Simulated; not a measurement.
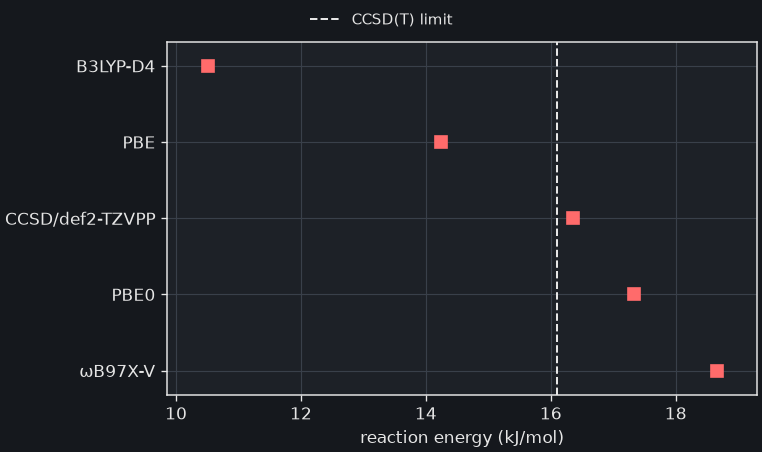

Electronic reaction energy of CH₆BNSi (B1NC[SiH2]1) → CH₆BNSi (CN1B[SiH2]1) (SMILES in brackets) at several levels (functionals in def2-TZVPP unless a basis is named), isolated molecules at PBE0-D4 triple-zeta geometries, minima by their frequencies, no zero-point or thermal terms. The line is frozen-core CCSD(T) at the basis limit (MP2 extrapolated from triple and quadruple zeta, plus CCSD(T) less MP2 in a smaller set). No dispersion term is added to PBE and PBE0. The distance of CCSD/def2-TZVPP to the limit includes basis error.

### What range do the values span, the line included?

From 10.5 kJ/mol (B3LYP-D4) to 18.7 kJ/mol (ωB97X-V).

### Give the values.

| level | kJ/mol | less CCSD(T) limit |
| --- | --- | --- |
| B3LYP-D4 | 10.5 | −5.6 |
| PBE | 14.2 | −1.9 |
| CCSD/def2-TZVPP | 16.4 | 0.3 |
| PBE0 | 17.3 | 1.2 |
| ωB97X-V | 18.7 | 2.6 |
| CCSD(T) limit | 16.1 | 0.0 |
